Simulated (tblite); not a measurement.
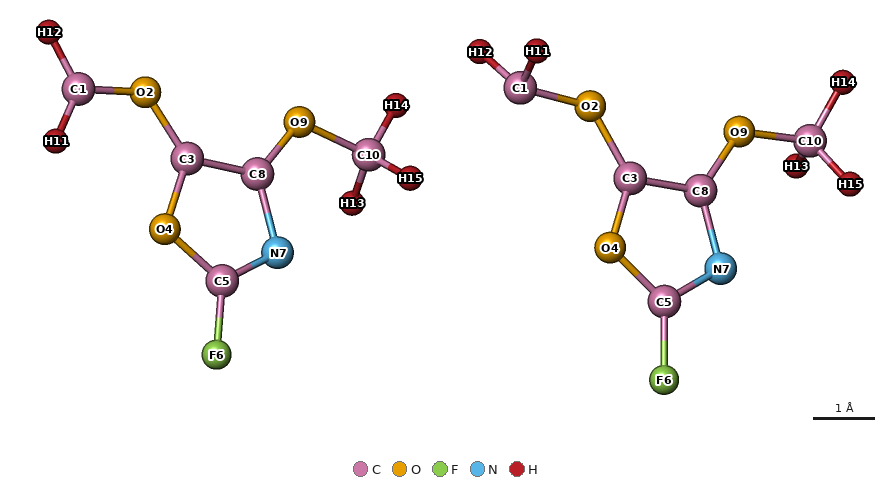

Two geometries of C₅H₅FNO₃ (multiplicity 2), drawn at one scale. One is the start of a relaxation, the other its converged end. Style: ball-and-stick. Shown at a tilt.

All numbers below come from GFN2-xTB geometry optimisation, gas phase (tblite 0.8.0). 

> Which geometry has the lower energy?

The left one is the relaxed one. The largest move after the best rigid fit is that of H11, 1.66 Å. Largest moves by element: H 1.66 Å, F 0.43 Å, C 0.37 Å, O 0.31 Å, N 0.28 Å. Some distances before and after: O2–C3 1.377 → 1.313 Å, C5–N7 1.348 → 1.287 Å, C1–H11 1.125 → 1.071 Å, C3–O4 1.325 → 1.380 Å. Among the angles between lasting bonds that change: H11–C1–H12 108.9° → 124.2°, O2–C1–H11 107.9° → 121.3°, C8–O9–C10 126.2° → 114.7°. Groups turn about O9–C10 by about 25°. The energy falls by 35.0 kcal/mol in 114 geometry steps.

Cost: the GFN2-xTB geometry optimisation behind this (15 atoms in its input) took 0.73 s of wall time on one thread of Arm Neoverse V1, with a peak memory of 0.17 GiB. The host was shared, so the time is rough.
